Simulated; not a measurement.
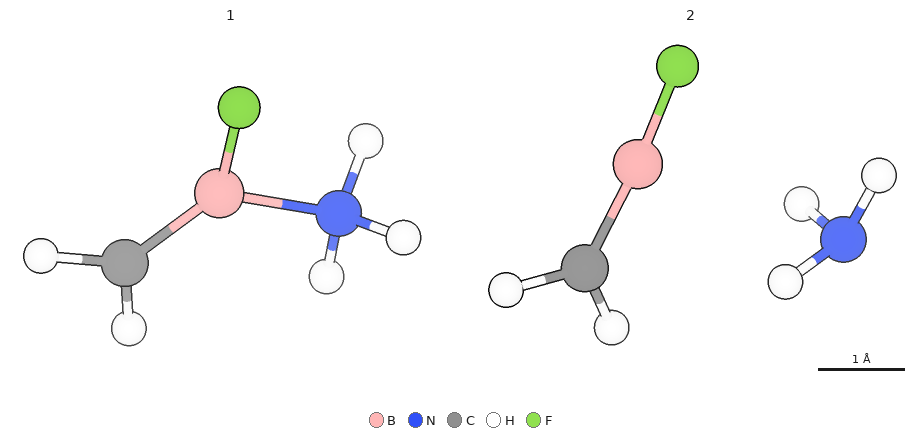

Two geometries of CH5BFN, drawn at one scale. One is the start of a relaxation, the other its converged end. The picture is a ball-and-stick view, seen at a tilt.

Computed with UKS PBE0-D4/6-31G*. (collinear spin; force threshold 0.03 eV/Å; at most 50 steps)

Q: Which geometry has the lower energy?

A: Structure 1 is the relaxed one. The run was meant to prepare an end point of a later path (reaction) calculation, from a guessed geometry; whether the relaxed structure still is that end point isn't judged here. An H atom moves most after the best rigid fit: 1.11 Å. Largest moves by element: H 1.11 Å, N 0.69 Å, F 0.67 Å, B 0.60 Å, C 0.23 Å. Near-neighbour distances that change, for instance: B–N 2.844 → 1.618 Å, B–F 1.291 → 1.363 Å, B–C 1.389 → 1.419 Å, C–H 1.083 → 1.091 Å. New bonds form, among them: B–N (2.84 → 1.62 Å). Among the angles between lasting bonds that change: C–B–F 172.3° → 136.5°, B–C–H 118.9° → 122.6°, H–C–H 116.1° → 113.8°. The energy falls by 32.5 kcal/mol in 19 accepted moves (20 points after the start). The largest force component goes from 0.22 to 0.005 eV/Å. The line search rejected the trial step at point 18 of the run, counted from 0. Cost: 18 s on 2 threads of AMD EPYC 9R45 96-Core Processor (Zen 5), with other jobs on the host, peak memory 0.2 GiB.
